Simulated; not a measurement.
# Na3HfO: a trial structure relaxed, part 2 of 2

Aim: relax a trial structure of Na3HfO and see where it ends.

DFT PBE, scalar-relativistic, plane waves, PAW. Earlier steps stand in the parts before.

## (4) Final relaxation

The end of the coarse run is made exact in the group found at a tolerance of 0.06 Å and reduced to its primitive cell.

The input, input.yaml:

```yaml
crystal:
  lattice:
    - [6.1072169071, 0.0, 0.0]
    - [0.0, 6.1072169071, 0.0]
    - [0.0, 0.0, 6.1072169071]
  atoms:
    - { symbol: Na, position: [0.5, 0.0, 0.0] }
    - { symbol: Na, position: [0.0, 0.5, 0.0] }
    - { symbol: Na, position: [0.0, 0.0, 0.5] }
    - { symbol: Hf, position: [0.0, 0.0, 0.0] }
    - { symbol: O, position: [0.5, 0.5, 0.5] }
basis:
  ecutwfc: 420
kpoints:
  mp_grid: { grid: [6, 6, 6] }
hamiltonian:
  xc: pbe
scf:
  occupations: { method: gaussian, width: 0.1 }
output:
  forces: true
  stress: true
  eigenvalues: true
  write_density: true
  write_potential: true
  elf: true
  volumetric_format: npy
relax:
  adjacent_minimum: "off"
  f_tol: 0.01
  max_steps: 80
  cell: { stress_tol: 0.05 }
```

On the command line:

```bash
> dft run input.yaml --threads 1 --pin off --max-ram 2560MiB --backend cpu --events-out ev --progress --plain --runs-dir out
```

The log of the run, cut to the lines that bear on the results:

```text
Warning: RAYON_NUM_THREADS=1 ignored (pool sized by the plan → 1); use --threads N
[...]
Pseudopotentials: kind: paw
Pseudopotential: Na, paw, valence charge 9, recommended cutoff 420 eV (normal), Na.paw
Pseudopotential: Hf, paw, valence charge 26, recommended cutoff 420 eV (normal), Hf.paw
Pseudopotential: O, paw, valence charge 6, recommended cutoff 420 eV (normal), O.paw
Functional definition: PBE
[...]
Crystal: 5 atoms, lattice volume = 227.788 Å³
Basis set: ecut = 420 eV, 4457 PW (Γ), exchange–correlation on 90×90×90 points (8 copies of the dense FFT grid, shifted against one another)
Bands: 36, of which v1, the nominal top of the filled ones, is band 30 counted from 1 (29 counted from 0)
Symmetry: 48 space group operations
Space group: Pm-3m (ITA 221), of the structure as read, at distance tolerance 6.1e-5 Å
k-points: 20 of 216
[...]
        0.030356       0.000000      -0.000000
        0.000000       0.030356      -0.000000
       -0.000000      -0.000000       0.030356
  P = ⅓ Tr σ = 0.0304 GPa (0.304 kbar)
--- Band table (eV; the first three rows and the last of 20) ---
[...]
--- Relaxed structure (3 steps of the walk, 3 accepted, 1 SCFs on fresh bases) ---
  F+E_penalty+E_count = -20737.11185399 eV   max|allowed force component| = 6.403e-30 eV/Å   (the final SCF, on the basis selected at the relaxed cell)
  cell:  # Å, volume = 236.9797 Å³
    - [6.1882861666453755, 6.500013562306922e-34, -6.7407548053553255e-34]
    - [1.1635826747339549e-33, 6.1882861666453755, 0.0]
    - [-6.7407548053553255e-34, 0.0, 6.1882861666453755]
  atoms:
    - { symbol: Na, position: [0.5, -7.801704887489945e-38, -3.0796203732254233e-38] }
    - { symbol: Na, position: [1.72458741023449e-37, 0.5, -1.1291941369518509e-37] }
    - { symbol: Na, position: [2.135203458615241e-37, -1.1907865477414967e-37, 0.5] }
    - { symbol: Hf, position: [1.3139713611848876e-37, 1.0676017288677984e-37, 5.132700617328416e-38] }
    - { symbol: O, position: [0.5, 0.5, 0.5] }
```

Wall time 51 s (1 thread of Arm Neoverse V1, shared host); peak memory 0.52 GiB.

Relaxation path:

```csv
step,E - E(step 1) (eV/cell),largest force component (eV/Å),pressure (GPa),volume (Å³)
1,0.0000,0.0000,0.27,227.79
2,-0.0024,0.0000,0.20,229.94
3,-0.0043,0.0000,0.00,236.98
4,-0.0083,0.0000,0.03,236.98
```

Step 1 is the start. Step 4 repeats the geometry before it on a plane-wave basis chosen anew for that cell, so its energy need not be comparable with the rows above.

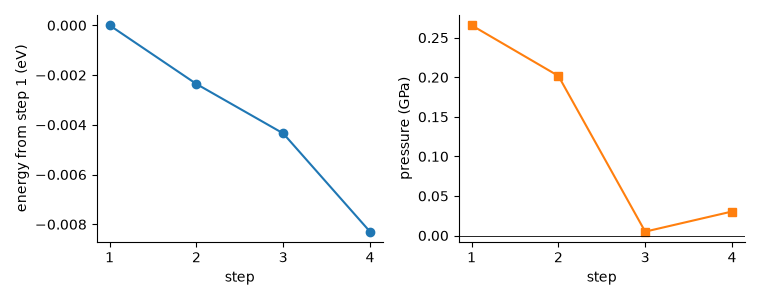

Energy and pressure along the relaxation.

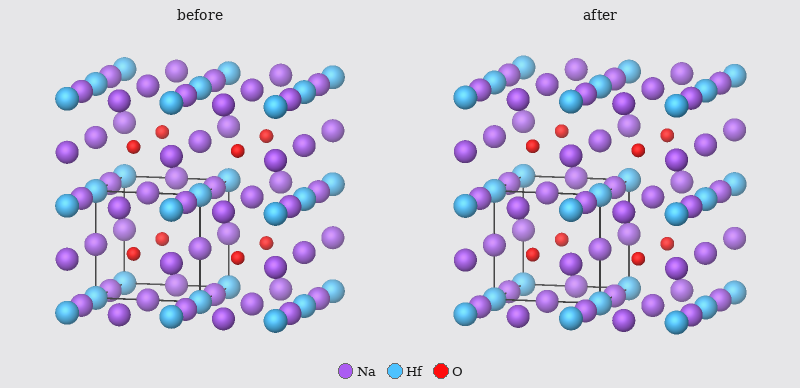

Before and after, at one scale.

|  | before | after | change |
| --- | --- | --- | --- |
| a (Å) | 6.107 | 6.188 | +1.3 % |
| b (Å) | 6.107 | 6.188 | +1.3 % |
| c (Å) | 6.107 | 6.188 | +1.3 % |
| volume (Å³/atom) | 45.56 | 47.40 | +4.0 % |
| shortest distance (Å) | 3.054 | 3.094 | +1.3 % |
| space group (0.01 Å) | Pm-3m | Pm-3m | same |

Forces and stress were held to the start's 48 operations: a distortion of lower symmetry was not tested.

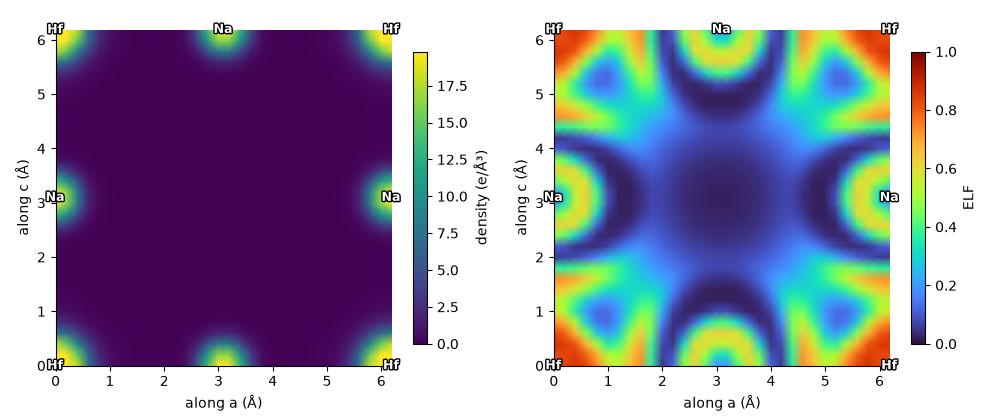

Density (left) and ELF (right) in a lattice plane of the grid's cell (edges 6.19 and 6.19 Å, at 0.000 of the third edge), which holds Na and Hf. Only atoms in the plane are labelled; the density scale stops at 19.81 e/Å³. Both are smooth fields of the valence electrons: close to the nuclei they are not physical.

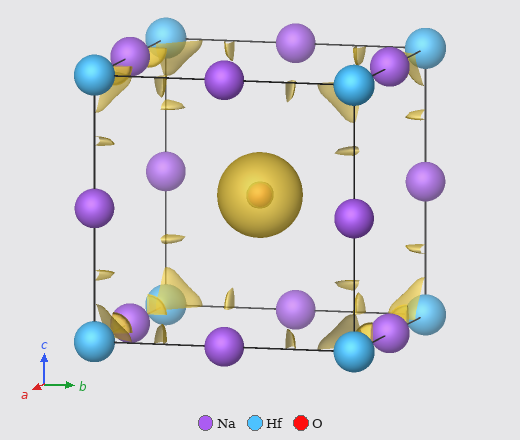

Surface of ELF = 0.67, drawn in one cell.

Outside the cores ELF peaks at 0.83 in the shell around O, 0.6 Å from O; 0.73 on the Na–Hf line, 1.5 Å from Na.

## (5) Changed: no relaxation

The input, input.yaml:

```yaml
crystal:
  lattice:
    - [6.1882861666, 0.0, 0.0]
    - [0.0, 6.1882861666, 0.0]
    - [0.0, 0.0, 6.1882861666]
  atoms:
    - { symbol: Na, position: [0.5, 0.0, 0.0] }
    - { symbol: Na, position: [0.0, 0.5, 0.0] }
    - { symbol: Na, position: [0.0, 0.0, 0.5] }
    - { symbol: Hf, position: [0.0, 0.0, 0.0] }
    - { symbol: O, position: [0.5, 0.5, 0.5] }
basis:
  ecutwfc: 420
kpoints:
  mp_grid: { grid: [6, 6, 6] }
hamiltonian:
  xc: pbe
scf:
  occupations: { method: gaussian, width: 0.1 }
output:
  forces: true
  eigenvalues: true
  stress: true
```

On the command line:

```bash
> dft run input.yaml --threads 1 --pin off --max-ram 2560MiB --backend cpu --events-out ev --progress --plain --runs-dir out
```

The log of the run, cut to the lines that bear on the results:

```text
Warning: RAYON_NUM_THREADS=1 ignored (pool sized by the plan → 1); use --threads N
[...]
[... 5 set-up lines as earlier in the session ...]
[...]
Crystal: 5 atoms, lattice volume = 236.980 Å³
Basis set: ecut = 420 eV, 4625 PW (Γ), exchange–correlation on 90×90×90 points (8 copies of the dense FFT grid, shifted against one another)
Bands: 36, of which v1, the nominal top of the filled ones, is band 30 counted from 1 (29 counted from 0)
[... 1 set-up line as earlier in the session ...]
Space group: Pm-3m (ITA 221), of the structure as read, at distance tolerance 6.2e-5 Å
k-points: 20 of 216
[...]
SCF iter   1: F=—  HF=-20738.173458 eV  |F-HF|=—  |Δ(HF+E_count)|=         —  Δρ=4.82e-2  dr2=1.27e1  ethr=1.77e-3  ⟨swp⟩=5.7  Hψ=2454  notcnv=0
[...]
SCF iter  15: F=-20737.111854 eV  HF=-20737.111854 eV  |F-HF|=1.47e-8  |Δ(HF+E_count)|=   2.65e-9  Δρ=1.79e-6  dr2=1.55e-8  ethr=1.69e-10  ⟨swp⟩=3.0  Hψ=1990  notcnv=0
[...]
SCF converged after 15 iterations
Free energy (F): -20737.111854 eV
[...]
E sigma→0 (E₀):  -20737.088778 eV
Entropy (-TS):   -0.046153 eV (-9.231 meV/atom)
Fermi energy:    1.030315 eV
[...]
--- Forces (eV/Å), atoms counted from 1 ---
  atom   1  Na     0.00000000    -0.00000000     0.00000000
  atom   2  Na     0.00000000    -0.00000000     0.00000000
  atom   3  Na     0.00000000     0.00000000    -0.00000000
  atom   4  Hf     0.00000000    -0.00000000    -0.00000000
  atom   5  O      0.00000000    -0.00000000     0.00000000
[...]
--- Stress (GPa, compression-positive) ---
        0.030355      -0.000000       0.000000
       -0.000000       0.030355       0.000000
        0.000000       0.000000       0.030355
  P = ⅓ Tr σ = 0.0304 GPa (0.304 kbar)
--- Band table (eV; the first three rows and the last of 20) ---
[...]
```

Run time: 15 s. Hardware: 1 thread of Arm Neoverse V1, shared host; peak memory 0.49 GiB.

```tsv
run	ending	energy change	pressure (GPa)	gap (eV)	force (eV/Å)	cycles	time
step 4	converged	0	0.0	0.00	0.00	-	51 s
variant	converged	0.0 meV/atom	0.0	0.00	0.00	15	15 s
```

With the changed incidental keys the energy agrees within 0.5 meV/atom.

## (6) Summary of results

This closing draws on all 2 parts. Changes of volume or cell count from the first structure of part 1.

```
                                                              quantity                                                                      value
                                symmetry at the end (tolerance 0.05 Å)                                                space group Pm-3m (No. 221)
                                                     conventional cell  a = 6.188 Å, b = 6.188 Å, c = 6.188 Å, α = 90.00°, β = 90.00°, γ = 90.00°
                                                                volume                                                              47.40 Å³/atom
energy over the elements (uncorrected; H, N, O, F and Cl as molecules)                                                              +1.70 eV/atom
                                                       gap on the mesh                                                               none (metal)
```

**Reading.** The space group Pm-3m (No. 221) is kept, and the volume per atom grows by 260.7 % from the first guess. The formation energy is positive, so the separate elements lie lower. No finished test with a distortion of lower symmetry is shown, so the end may be a saddle point. Spin-orbit coupling is left out for Hf. Spin polarisation is off in the runs that give these values; a magnetic solution could lie lower.
